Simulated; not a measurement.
A series of calculations on SnH3

**1. Relaxation**

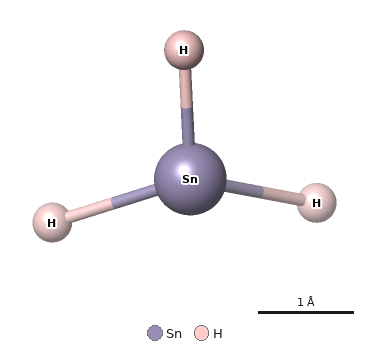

SnH$_{3}$ (multiplicity 2), before the constrained relaxation. A ball-and-stick model, seen from a free direction.

All numbers below come from UKS PBE0-D4/def2-TZVP.

Input
```yaml
crystal:
  periodic: [false, false, false]
  atoms:
    - {symbol: Sn, position_ang: [0.280206, -0.211569, -0.271725]}
    - {symbol: H, position_ang: [0.915658, -0.029073, 0.969134]}
    - {symbol: H, position_ang: [-1.125045, -1.172193, -0.064017]}
    - {symbol: H, position_ang: [-0.154899, 1.312548, -0.926253]}
basis:
  gaussian: {orbitals: def2-TZVP}
magnetization: {spin_polarized: true, initial_magnetization: 1}
hamiltonian: {xc: pbe0, dispersion: d4}
relax: {f_tol: 0.005, max_steps: 200, constraints: [{distance: [0, 1]}]}
```

Where does the constrained relaxation end?

Answer. After 3 geometry steps the energy has fallen by 1.20 kJ/mol. Largest force component: 0.16 eV/Å at the start, 0.0031 eV/Å at the end. Sn1 moves most after the best rigid fit: 0.047 Å. By element the largest moves are Sn 0.047 Å, H 0.045 Å. Some distances before and after: Sn1–H3 1.715 → 1.709 Å. Among the angles between lasting bonds that change: H2–Sn1–H3 109.6° → 113.3°. The run took roughly 4 core-seconds on a shared host.

Final geometry:

```xyz
4

Sn    0.2651   -0.1918   -0.2317
H     0.9574   -0.0407    0.9826
H    -1.1336   -1.1641   -0.0950
H    -0.1730    1.2963   -0.9488
```

**2. Relaxation**

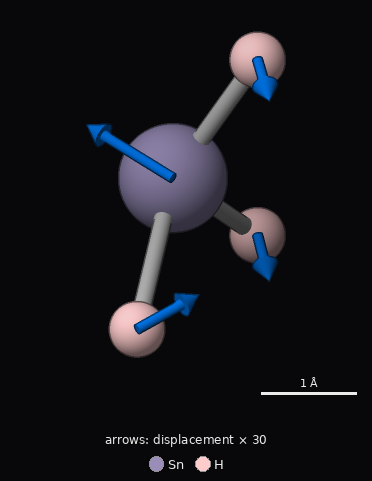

This is a constrained relaxation of SnH3 (multiplicity 2). The starting structure is drawn; blue arrows show the displacements, magnified 30 times. The two geometries are superimposed by the best rigid fit.

A ball-and-stick model, seen from a free direction.

The calculation used an electronic-structure code, UKS PBE0-D4/def2-TZVP.

Input
```yaml
crystal:
  periodic: [false, false, false]
  atoms:
    - {symbol: Sn, position_ang: [0.280206, -0.211569, -0.271725]}
    - {symbol: H, position_ang: [1.251462, 0.067367, 1.624866]}
    - {symbol: H, position_ang: [-1.125045, -1.172193, -0.064017]}
    - {symbol: H, position_ang: [-0.154899, 1.312548, -0.926253]}
basis:
  gaussian: {orbitals: def2-TZVP}
magnetization: {spin_polarized: true, initial_magnetization: 1}
hamiltonian: {xc: pbe0, dispersion: d4}
relax: {f_tol: 0.005, max_steps: 200, constraints: [{distance: [0, 1]}]}
```

### Atoms of which element are displaced furthest, and by how much?

Tin: up to 0.040 Å, against 0.027 Å for hydrogen.

### What did the optimiser do to the structure, and how much energy did it gain?

Over 1 accepted move (2 points after the start) the energy falls by 0.17 kcal/mol. Largest force component: 0.2 eV/Å at the start, 0.0041 eV/Å at the end. The line search rejected the trial step at point 1 of the run, counted from 0. The largest move after the best rigid fit is that of Sn1, 0.040 Å. Largest moves by element: Sn 0.040 Å, H 0.027 Å. Near-neighbour distances that change, for instance: Sn1–H3 1.715 → 1.724 Å. Bond angles that change, for instance: H2–Sn1–H3 109.6° → 107.4°.

**3. Scan**

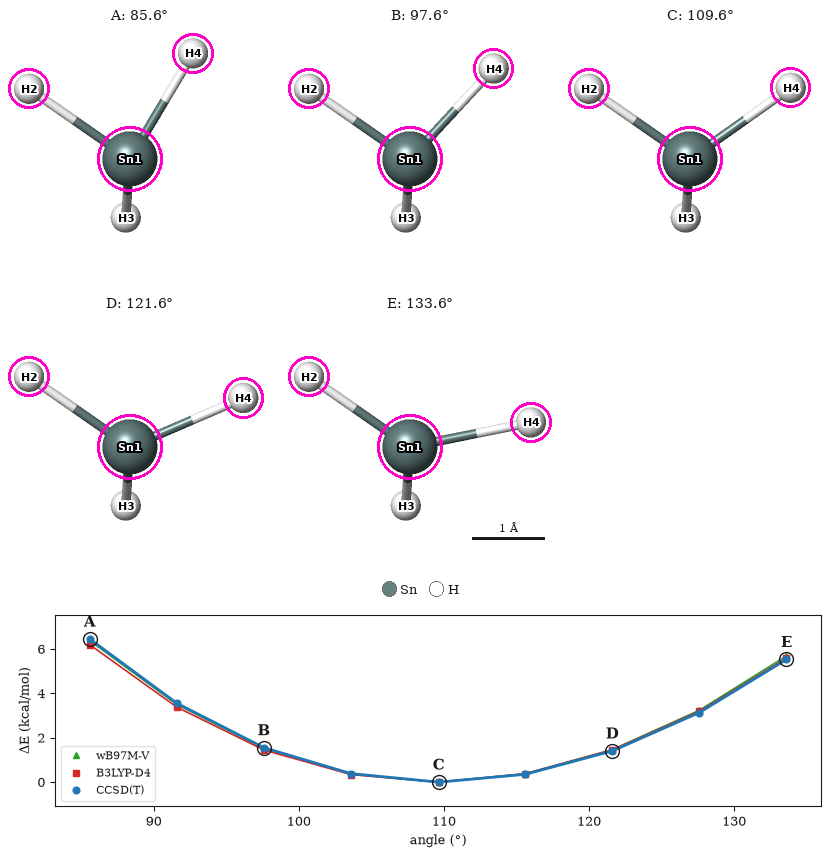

Energy scan for SnH₃ (multiplicity 2), in which the H4–Sn1–H2 angle is varied, with the rest of the molecule carried along rigidly. The lettered frames are marked on the plot, at the values of CCSD(T). The picture is a ball-and-stick view, seen onto the plane of the angle. The ringed atoms are those of the scanned coordinate.

Single-point energies from the program with CCSD(T), B3LYP-D4, wB97M-V in the def2-TZVPP basis, on geometries moved rigidly from the minimum at PBE0-D4/def2-TZVP. Coupled cluster with a frozen core. Elements past krypton carry the basis set's effective core potentials. Energies are counted from the PBE0-D4/def2-TZVP minimum geometry at the same level.

Read off the main features of the energy profile.

With CCSD(T): the lowest computed point lies at the angle 109.6° (0.00 kcal/mol). At the ends of the scan the energy is 6.45 kcal/mol (85.6°) and 5.53 kcal/mol (133.6°). The curvature at the lowest point is about 2.9 eV/rad². At 85.6° the levels give B3LYP-D4 6.19 kcal/mol, wB97M-V 6.38 kcal/mol, CCSD(T) 6.45 kcal/mol. Closest to CCSD(T) there is wB97M-V.

The computed points:

Energies in kcal/mol.

| angle (°) | CCSD(T) | B3LYP-D4 | wB97M-V |
| --- | --- | --- | --- |
| 85.6 | 6.45 | 6.19 | 6.38 |
| 91.6 | 3.55 | 3.38 | 3.49 |
| 97.6 | 1.55 | 1.45 | 1.51 |
| 103.6 | 0.39 | 0.34 | 0.36 |
| 109.6 | 0.00 | 0.00 | 0.00 |
| 115.6 | 0.35 | 0.38 | 0.38 |
| 121.6 | 1.41 | 1.46 | 1.46 |
| 127.6 | 3.14 | 3.20 | 3.24 |
| 133.6 | 5.53 | 5.59 | 5.69 |

**4. Scan**

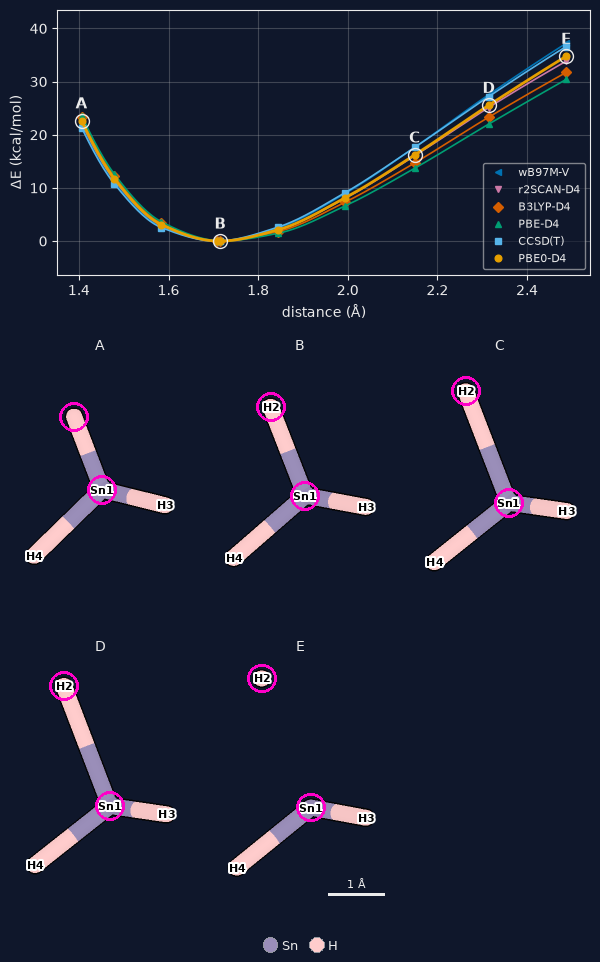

Energy scan for SnH3 (multiplicity 2), in which the Sn1–H2 distance is varied, with all other coordinates relaxed. The lettered frames are marked on the plot, at the values of PBE0-D4. A stick model, seen at a tilt. The ringed atoms are those of the scanned coordinate.

Single-point energies from the program with PBE0-D4, CCSD(T), PBE-D4, B3LYP-D4, r2SCAN-D4, wB97M-V in the def2-TZVPP basis, on geometries relaxed under the constraint at PBE0-D4/def2-TZVP. Coupled cluster with a frozen core. Elements past krypton carry the basis set's effective core potentials. Energies are counted from the PBE0-D4/def2-TZVP minimum geometry at the same level.

**Read off the main features of the energy profile.**

With PBE0-D4: of the computed points the lowest is at the distance 1.715 Å, 0.0 kcal/mol. At the ends of the scan the energy is 22.6 kcal/mol (1.406 Å) and 34.8 kcal/mol (2.487 Å). The curvature at the lowest point is about 13 eV/Å² (2.1 mdyn/Å). The well is steeper on the short side, as for any bond. At 2.487 Å the levels give PBE-D4 30.4 kcal/mol, B3LYP-D4 31.7 kcal/mol, r2SCAN-D4 33.8 kcal/mol, PBE0-D4 34.8 kcal/mol, CCSD(T) 36.6 kcal/mol, wB97M-V 37.2 kcal/mol. Closest to CCSD(T) there is wB97M-V.
